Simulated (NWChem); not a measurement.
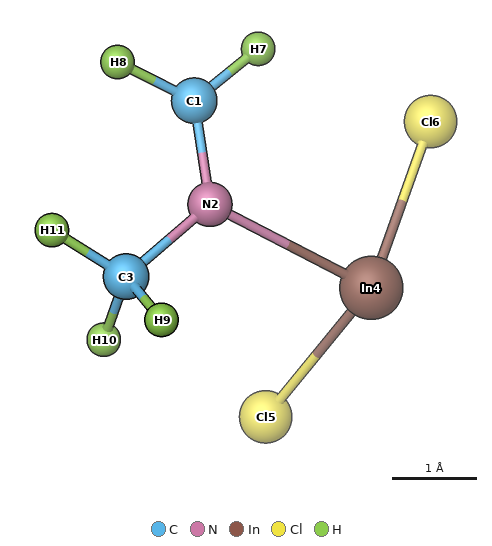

The structure (ball-and-stick view, seen at a tilt; atoms are numbered from 1 in the order of the input). Sticks mark near contacts. Bond lengths as drawn: Cl–In 2.39 Å, C–H 1.09 Å, C–N 1.26 to 1.45 Å and In–N 2.36 Å.

## Energy and gradient calculation of C$_{2}$H$_{5}$Cl$_{2}$InN

- system: C$_{2}$H$_{5}$Cl$_{2}$InN, multiplicity 2, SMILES [CH2][N](C)[In]([Cl])[Cl]
- method: HF/3-21G, UHF (NWChem 7.3.0)

The geometry comes from this level: PBE0-D4/def2-TZVP.

Input
```python
from ase.io import read
from ase.calculators.nwchem import NWChem

atoms = read('c2h5cl2inn.xyz')

calc = NWChem(
    label='c2h5cl2inn',
    theory='scf',
    memory='2200 mb',
    basis='3-21G',
    basispar='spherical bse',
    scf={'nopen': '1', 'uhf': None, 'thresh': '1e-08', 'maxiter': '80', 'print': 'low'},
)
atoms.calc = calc

forces = atoms.get_forces()
print("Total energy (eV):", round(atoms.get_potential_energy(), 6))
print("forces (eV/A):")
for s, f in zip(atoms.symbols, forces):
    print(f"{s:2s} {f[0]:10.5f} {f[1]:10.5f} {f[2]:10.5f}")
```

File c2h5cl2inn.xyz
```
11
C2H5Cl2InN hf
C     -0.482000    -1.227200     0.573800
N      0.091800    -0.152600     0.248600
C      1.403600    -0.168300    -0.357700
In    -0.999500     1.926300     0.474700
Cl    -0.629000     2.503800    -1.812000
Cl    -3.120800     0.946700     0.987900
H     -1.479400    -1.183300     1.006500
H     -0.004500    -2.198000     0.419800
H      2.095500     0.395300     0.272400
H      1.345200     0.343400    -1.320500
H      1.779100    -1.186300    -0.493500
```

File c2h5cl2inn.nwi
```
title "c2h5cl2inn"

permanent_dir c2h5cl2inn

scratch_dir c2h5cl2inn

start c2h5cl2inn

geometry units angstrom nocenter noautosym noautoz
  C  -4.8199999999999998e-01 -1.2272000000000001e+00 5.7379999999999998e-01
  N  9.1800000000000007e-02 -1.5260000000000001e-01 2.4859999999999999e-01
  C  1.4036000000000000e+00 -1.6830000000000001e-01 -3.5770000000000002e-01
  In -9.9950000000000006e-01 1.9262999999999999e+00 4.7470000000000001e-01
  Cl -6.2900000000000000e-01 2.5038000000000000e+00 -1.8120000000000001e+00
  Cl -3.1208000000000000e+00 9.4669999999999999e-01 9.8790000000000000e-01
  H  -1.4794000000000000e+00 -1.1833000000000000e+00 1.0065000000000000e+00
  H  -4.4999999999999997e-03 -2.1980000000000000e+00 4.1980000000000001e-01
  H  2.0954999999999999e+00 3.9529999999999998e-01 2.7239999999999998e-01
  H  1.3452000000000000e+00 3.4339999999999998e-01 -1.3205000000000000e+00
  H  1.7790999999999999e+00 -1.1862999999999999e+00 -4.9349999999999999e-01
end

memory 2200 mb

basis spherical bse noprint
   * library 3-21G
end

scf
  nopen 1
  uhf
  thresh 1e-08
  maxiter 80
  print low
end

task scf gradient
```

Launch command:
```bash
export ASE_NWCHEM_COMMAND="nwchem PREFIX.nwi > PREFIX.nwo"
python run.py
```

Output
```
Total energy (eV): -183998.731855
forces (eV/A):
C    -0.37332   -0.18450    0.17849
N    -1.27043    0.22981    0.52384
C     1.33152    0.31866   -0.67466
In    1.09570   -0.27732    0.73904
Cl    0.09271    0.23155   -0.97100
Cl   -0.89418   -0.40541    0.16604
H     0.55628   -0.21968   -0.24132
H    -0.31697    0.46486    0.12346
H    -0.17622   -0.24143   -0.17818
H     0.05821   -0.26755    0.30236
H    -0.10331    0.35101    0.03183
```

Key numbers

- outcome: converged
- total energy: −6761.828732 hartree
- basis functions: 94
- largest force: 1.526 eV/Å
- ⟨S²⟩: 0.753
- hardware: 1 thread of Intel Xeon (Granite Rapids), 16 GiB of memory available, shared host
- wall time: 44 s
- peak memory: 0.099 GiB
